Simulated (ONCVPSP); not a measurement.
**An ONCV potential for As, from input to tests**

Aim: build the potential from the settings below, then test how well it stands in for the atom: other configurations, scattering, ghost states and the plane-wave cutoff that it needs.

Method: ONCVPSP 4.0.1.1 (patched build), PBE, scalar-relativistic.

## 1. The design

The settings as typed:

```json
{"element": "arsenic (As, Z = 33)", "type": "optimised norm-conserving Vanderbilt (ONCV)", "frozen core": "[Ar]", "valence charge": "15", "reference configuration": "3d10 4s2 4p3", "partial waves": "4s: rc 1.45 bohr, ncon 4, nbas 7, qcut 5.6 1/bohr, 2 projectors, debl 3.9 Ha; 4p: rc 2.00 bohr, ncon 3, nbas 8, qcut 4.7 1/bohr, 2 projectors, debl 1.2 Ha; 3d: rc 0.65 bohr, ncon 3, nbas 7, qcut 23 1/bohr, 2 projectors, debl 3.9 Ha", "local potential": "polynomial inside 0.50 bohr (lpopt 5, dvloc0 -1 Ha)", "core correction": "Teter function, fcfact 5.25, rcfact 1.8"}
```

An earlier all-electron run gives the scale for the radii.

All-electron outer shells of the reference configuration (PBE, scalar-relativistic, ld1.x):

```csv
shell,level (eV),outermost node (bohr),outermost maximum (bohr)
3s,-190.31,0.25,0.52
3p,-133.68,0.22,0.52
3d,-40.65,–,0.47
4s,-14.49,0.73,1.61
4p,-5.19,0.78,2.00
```

## 2. Generating the potential

File As.dat:

```
# ATOM AND REFERENCE CONFIGURATION
# atsym  z   nc   nv     iexc    psfile
  As 33.00    5    3        4      upf
#
#   n    l    f
    1    0    2.00
    2    0    2.00
    2    1    6.00
    3    0    2.00
    3    1    6.00
    3    2   10.00
    4    0    2.00
    4    1    3.00
#
# PSEUDOPOTENTIAL AND OPTIMIZATION
# lmax
    2
#
#   l,   rc,      ep,       ncon, nbas, qcut
    0    1.45    0.00    4    7    5.60
    1    2.00    0.00    3    8    4.70
    2    0.65    0.00    3    7   23.00
#
# LOCAL POTENTIAL
# lloc, lpopt,  rc(5),   dvloc0
    4    5    0.50   -1.00
#
# VANDERBILT-KLEINMAN-BYLANDER PROJECTORs
# l, nproj, debl
    0    2    3.90
    1    2    1.20
    2    2    3.90
#
# MODEL CORE CHARGE
# icmod, fcfact, rcfact
    3    5.25    1.80
#
# LOG DERIVATIVE ANALYSIS
# epsh1, epsh2, depsh
   -3.00    5.00    0.02
#
# OUTPUT GRID
# rlmax, drl
    6.00    0.01
#
# TEST CONFIGURATIONS
# ncnf
    4
# nvcnf
#   n    l    f
    3
    3    2   10.00
    4    0    2.00
    4    1    2.00
#
    3
    3    2   10.00
    4    0    2.00
    4    1    1.00
#
    3
    3    2   10.00
    4    0    2.00
    4    1    0.00
#
    3
    3    2   10.00
    4    0    0.00
    4    1    5.00
#
```

Run with:

```console
$ oncvpsp.x < As.dat > As.out
```

Output in As.out (without the consistency checks and plot data):

```text
ONCVPSP  (Optimized Norm-Conservinng Vanderbilt PSeudopotential)
scalar-relativistic version 4.0.1.1, modified

#   n    l    f        energy (Ha)
    1    0    2.00    -4.3068475E+02
    2    0    2.00    -5.4637418E+01
    2    1    6.00    -4.7908348E+01
    3    0    2.00    -6.9936029E+00
    3    1    6.00    -4.9125576E+00
    3    2   10.00    -1.4936966E+00
    4    0    2.00    -5.3265325E-01
    4    1    3.00    -1.9091332E-01

Reference configufation results
  iterations    23
  all-electron total energy (Ha)   -2.26080651D+03

Begin loop to  construct optimized pseudo wave functions
and semi-local pseudopoentials for all angular momenta

   Wellstate for l =  0  n =  6
     eigenvalue =   3.3673
     asymptotic potential =   3.8673
     half-point radius =  2.9565

Calculating optimized projector #   1

 for l=   0

    Fraction of norm inside rc  0.260310
    Optimizing pswf for qcut=   5.61 a_B^-1,  ecut=  15.72 Ha
    Residual kinetic energy error=  1.12D-04 Ha

    Energy error per electron        Cutoff
         Ha          eV             Ha
         0.01000     0.27211        7.22
         0.00100     0.02721       10.30
         0.00010     0.00272       20.05
         0.00001     0.00027       58.22

Calculating optimized projector #   2

 for l=   0

    Fraction of norm inside rc  0.092502
    Optimizing pswf for qcut=   5.61 a_B^-1,  ecut=  15.72 Ha
    Residual kinetic energy error=  3.52D-03 Ha

    Energy error per electron        Cutoff
         Ha          eV             Ha
         0.01000     0.27211       13.37
         0.00100     0.02721       18.88
         0.00010     0.00272       58.08
         0.00001     0.00027       80.05

   Wellstate for l =  1  n =  5
     eigenvalue =   1.0091
     asymptotic potential =   1.5091
     half-point radius =  3.5442

Calculating optimized projector #   1

 for l=   1

    Fraction of norm inside rc  0.342599
    Optimizing pswf for qcut=   4.69 a_B^-1,  ecut=  11.00 Ha
    Residual kinetic energy error=  2.97D-05 Ha

    Energy error per electron        Cutoff
         Ha          eV             Ha
         0.01000     0.27211        2.30
         0.00100     0.02721        6.35
         0.00010     0.00272        9.50
         0.00001     0.00027       25.31

Calculating optimized projector #   2

 for l=   1

    Fraction of norm inside rc  0.240942
    Optimizing pswf for qcut=   4.69 a_B^-1,  ecut=  11.00 Ha
    Residual kinetic energy error=  1.38D-04 Ha

    Energy error per electron        Cutoff
         Ha          eV             Ha
         0.01000     0.27211        4.10
         0.00100     0.02721        8.36
         0.00010     0.00272       11.75
         0.00001     0.00027       29.65

   Wellstate for l =  2  n =  5
     eigenvalue =   2.4063
     asymptotic potential =   2.9063
     half-point radius =  2.8789

Calculating optimized projector #   1

 for l=   2

    Fraction of norm inside rc  0.558564
    Optimizing pswf for qcut=  23.01 a_B^-1,  ecut= 264.75 Ha
    Residual kinetic energy error=  3.57D-06 Ha

    Energy error per electron        Cutoff
         Ha          eV             Ha
         0.01000     0.27211      174.36
         0.00100     0.02721      207.49
         0.00010     0.00272      232.83
         0.00001     0.00027      252.95

Calculating optimized projector #   2

 for l=   2

    Fraction of norm inside rc  0.036072
    Optimizing pswf for qcut=  23.01 a_B^-1,  ecut= 264.75 Ha
    Residual kinetic energy error=  8.07D-07 Ha

    Energy error per electron        Cutoff
         Ha          eV             Ha
         0.01000     0.27211      141.84
         0.00100     0.02721      183.97
         0.00010     0.00272      216.68
         0.00001     0.00027      242.04

Construct Vanderbilt / Kleinmman-Bylander projectors

B matrix Hermiticity error, ll=   0
   1   2   -2.8845E-04

  Orthonormal projector coefficients  3.4755E+01  7.4126E+00

B matrix Hermiticity error, ll=   1
   1   2    7.1041E-05

  Orthonormal projector coefficients  9.5118E+00  4.8644E-01

B matrix Hermiticity error, ll=   2
   1   2   -6.2957E-04

  Orthonormal projector coefficients -1.9796E+01 -4.7267E+00

Model core correction analysis
  based on d2Exc/dn_idn_j

d2excae - all-electron derivatives

   -3.593891D-02   -5.796840D-03   -2.811461D-03
   -5.796507D-03   -3.124703D-02   -2.436467D-02
   -2.811369D-03   -2.436428D-02   -2.496708D-02

d2excps - pseudofunction derivatives with no core correction

   -5.808448D-02   -6.056576D-03   -2.883700D-03
   -6.056090D-03   -3.258524D-02   -2.482213D-02
   -2.883631D-03   -2.482209D-02   -2.504738D-02

rms 2nd derivative error    7.399607E-03

rmatch, rhocmatch    0.6938   23.5588

Teter function model core charge with specified parameters

d2excps - pseudofunction derivatives with core correction

   -3.329261D-02   -3.945162D-03   -2.006218D-03
   -3.945092D-03   -2.790926D-02   -2.260726D-02
   -2.006181D-03   -2.260579D-02   -2.394794D-02

rms 2nd derivative error    1.929772E-03

Pseudoatom total energy -112.798607

Diagnostic tests using Vanderbilt-Kleinman-Bylander pseudopotentials
  1 or more projectors used as specified by nproj input data

   l    rcore       rmatch      e in        delta e   norm test  slope test

   0   1.4567435   1.5009734  -0.5326533  -0.0000018   1.0000603   1.0000329
run_diag: lschvkbbe ERROR   2   1   0  60  3.36734675E+00  2.98061207E+00
   0   1.4567435   1.5009734   3.3673467  -0.3867347   0.0581742   0.2083655

   1   2.0002122   2.0609429  -0.1909133   0.0000174   1.0000512   1.0010074
   1   2.0002122   2.0609429   1.0090867   0.0000165   1.0001587   1.0001587

   2   0.6535122   0.6733542  -1.4936966  -0.0000794   1.0002635   1.0001995
   2   0.6535122   0.6733542   2.4063034  -0.0002123   1.0007041   1.0007041

 Testing for bound ghosts
   n   l    E NL Schr. Eq   E Basis Diag.   E Cutoff

       0                       -5.371224     87.68  WARNING - GHOST(-)
   1   0       -0.532655       -0.519401     87.68

       1                       -5.106751     75.24  WARNING - GHOST(-)
   2   1       -0.190896       -0.183361     75.24

   3   2       -1.493776       -1.454951    603.19

 Testing for highly-localized positive-energy ghosts
       l    <radius>/rc     E Basis Diag.   E Cutoff

       0        0.550025       13.912567     87.68  WARNING - GHOST(+)

Test configuration 0

   n   l     f        eae           eps        diff
   1   0  2.0000 -430.68474654
   2   0  2.0000  -54.63741766
   2   1  6.0000  -47.90834793
   3   0  2.0000   -6.99360286
   3   1  6.0000   -4.91255763
   3   2 10.0000   -1.49369658   -1.49377594   -7.94D-05
   4   0  2.0000   -0.53265325   -0.53265510   -1.84D-06
   4   1  3.0000   -0.19091332   -0.19089594    1.74D-05

    Total energies and differences
      AE_ref= -2.26080651D+03  AE_tst= -2.26080651D+03  dif=  0.00D+00
      PS_ref= -1.12798607D+02  PS_tst= -1.12798607D+02  dif= -1.99D-13
      PSP excitation error=  1.99D-13

Test configuration 1

   n   l     f        eae           eps        diff
   1   0  2.0000 -431.04793338
   2   0  2.0000  -54.99773572
   2   1  6.0000  -48.26903610
   3   0  2.0000   -7.35274464
   3   1  6.0000   -5.27167127
   3   2 10.0000   -1.85213267   -1.85053234    1.60D-03
   4   0  2.0000   -0.85830378   -0.85870418   -4.00D-04
   4   1  2.0000   -0.49022998   -0.49048378   -2.54D-04

    Total energies and differences
      AE_ref= -2.26080651D+03  AE_tst= -2.26047028D+03  dif=  3.36D-01
      PS_ref= -1.12798607D+02  PS_tst= -1.12462258D+02  dif=  3.36D-01
      PSP excitation error= -1.21D-04

Test configuration 2

   n   l     f        eae           eps        diff
   1   0  2.0000 -431.48242963
   2   0  2.0000  -55.42607330
   2   1  6.0000  -48.69813149
   3   0  2.0000   -7.77848885
   3   1  6.0000   -5.69728781
   3   2 10.0000   -2.27619489   -2.27207956    4.12D-03
   4   0  2.0000   -1.22918273   -1.23127148   -2.09D-03
   4   1  1.0000   -0.83306953   -0.83468542   -1.62D-03

    Total energies and differences
      AE_ref= -2.26080651D+03  AE_tst= -2.25981179D+03  dif=  9.95D-01
      PS_ref= -1.12798607D+02  PS_tst= -1.11802888D+02  dif=  9.96D-01
      PSP excitation error= -1.00D-03

Test configuration 3

   n   l     f        eae           eps        diff
   1   0  2.0000 -431.97662462
   2   0  2.0000  -55.91023323
   2   1  6.0000  -49.18349980
   3   0  2.0000   -8.25834629
   3   1  6.0000   -6.17686237
   3   2 10.0000   -2.75313011   -2.74686625    6.26D-03
   4   0  2.0000   -1.63281311   -1.63995538   -7.14D-03

    Total energies and differences
      AE_ref= -2.26080651D+03  AE_tst= -2.25879371D+03  dif=  2.01D+00
      PS_ref= -1.12798607D+02  PS_tst= -1.10781191D+02  dif=  2.02D+00
      PSP excitation error= -4.62D-03

Test configuration 4

   n   l     f        eae           eps        diff
   1   0  2.0000 -430.80800540
   2   0  2.0000  -54.75646416
   2   1  6.0000  -48.02717547
   3   0  2.0000   -7.11544372
   3   1  6.0000   -5.03385765
   3   2 10.0000   -1.61183053   -1.60807953    3.75D-03
   4   1  5.0000   -0.23642924   -0.23653958   -1.10D-04

    Total energies and differences
      AE_ref= -2.26080651D+03  AE_tst= -2.26010620D+03  dif=  7.00D-01
      PS_ref= -1.12798607D+02  PS_tst= -1.12097591D+02  dif=  7.01D-01
      PSP excitation error= -7.06D-04
```

Wall time 5.2 s (1 thread of Neoverse-N1, shared host).

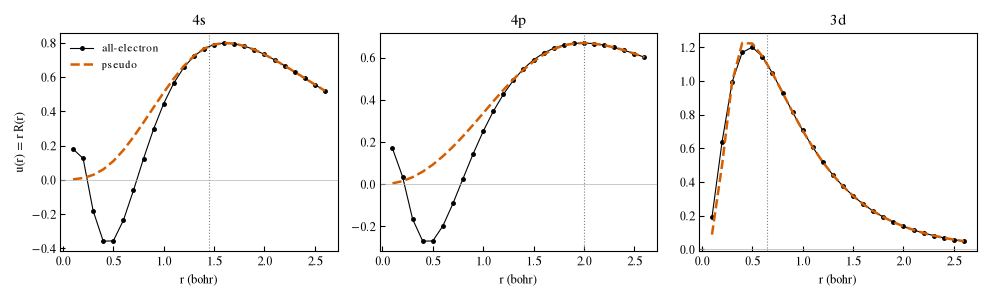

Bound waves of the atom and their pseudo partners (4s, 4p, 3d), with the matching radii dotted. The curves join 26 sampled radii, too few to resolve the innermost nodes.

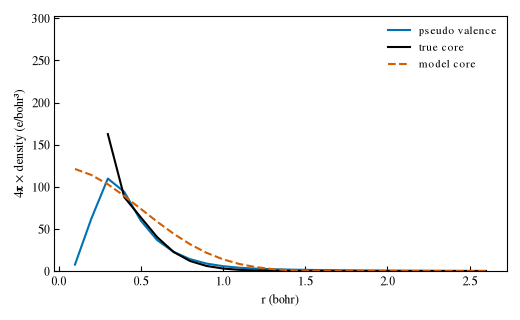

Valence density, true core and model core. The true core is left out near the nucleus, where the program caps it.

## 3. Transferability, from the output's test configurations

Energies count from the reference configuration 3d10 4s2 4p3; the error is all-electron less pseudo.

| valence configuration | charge | ΔE all-electron (eV) | error AE − PS (meV) |
| --- | --- | --- | --- |
| 3d10 4s2 4p2 | +1 | 9.149 | -3.3 |
| 3d10 4s2 4p1 | +2 | 27.068 | -27 |
| 3d10 4s2 4p0 | +3 | 54.771 | -126 |
| 3d10 4s0 4p5 | 0 | 19.056 | -19 |

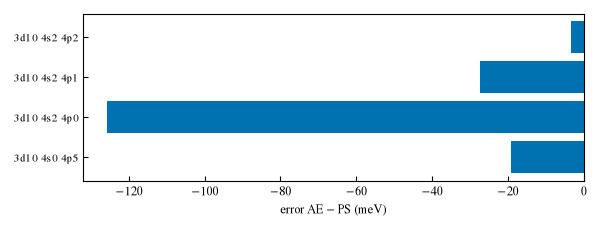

Error of the potential in each test configuration.

## 4. Scattering by logarithmic derivatives

Taken from the files of the generation run. The phase is arctan(r·R′/R) of the radial function R, unwrapped, with energies in Ha. A pole is an energy at which the radial function vanishes at the test radius. The pseudo phase is shifted by a multiple of π to meet the all-electron one at the reference energy. Levels narrower than the energy grid can be missing from the poles. The last column is the largest difference on the grid between −0.5 and +0.5 Ha.

```tsv
channel	radius (bohr)	reference (Ha)	poles AE	poles PS	window around the reference with phases within 0.05 rad (Ha)	largest difference near zero (rad)
s	1.47	-0.53	3.83	3.83	the whole range	0.000
p	2.02	-0.19	1.42	1.42	below 3.4	0.000
d	0.66	-1.49	none	none	the whole range	0.000
```

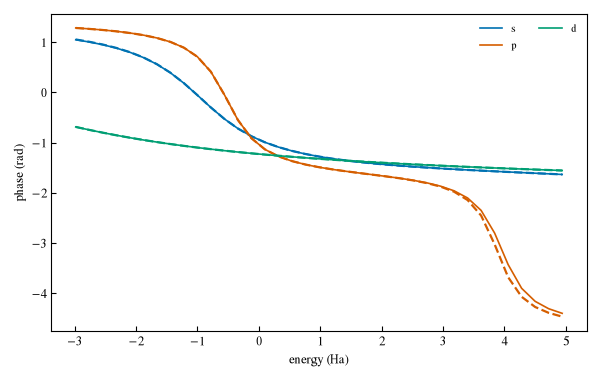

All-electron (solid) and pseudo (dashed) phases against energy.

## 5. Convergence and ghost test

Read off the output, the cutoffs (Ha) at which the residual kinetic energy of the hardest occupied pseudo-wave falls to 1 and 0.1 mHa per electron: 207 Ha and 233 Ha.

The program's own ghost test: GHOST(-) flagged for s at -146.2 eV, p at -139.0 eV; GHOST(+) flagged for s at 378.6 eV.

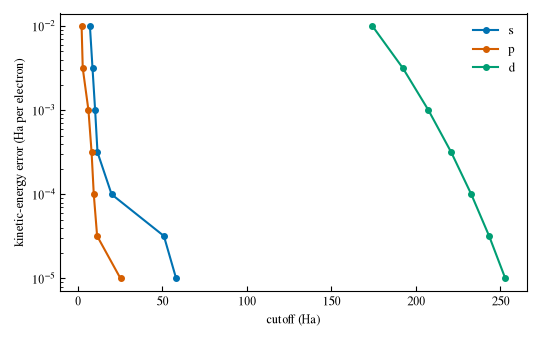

Convergence profile of the first projector's wave in each channel.

## 6. Outcome

| quantity | value |
| --- | --- |
| cutoffs for 1 and 0.1 mHa per electron, occupied waves | 207 Ha and 233 Ha |
| bound ghosts | s at -146.16 eV, p at -138.96 eV |
| GHOST(+) flags | s at 379 eV |
| largest test error (AE − PS) | -126 meV, for 3d10 4s2 4p0 |
| largest phase difference near zero energy, channels read | 0.000 rad |
| rms error of d²Exc/dn², without and with the model core | 7.40 and 1.93 mHa |

What this shows: It has a bound ghost (s, p), a state that the atom doesn't have, and that rules the file out. Close by lies the frozen 3p level (-133.7 eV). By total energies transferability is fair for so large an energy: the largest error is 126 meV on 54.8 eV, for 3d10 4s2 4p0. That test lies far up in energy; among those under 40 eV, nearer to bonding, the largest error is 27 meV. By its cutoff, 207 Ha for the looser tolerance, it is very hard. At the looser tolerance the 3d wave is the slowest; 4s needs 10 Ha. Near zero energy the phases of the channels with partial waves agree within 0.001 rad. The program also flags highly localised states, GHOST(+) (s). These are tests on the free atom; a crystal test is still owed.
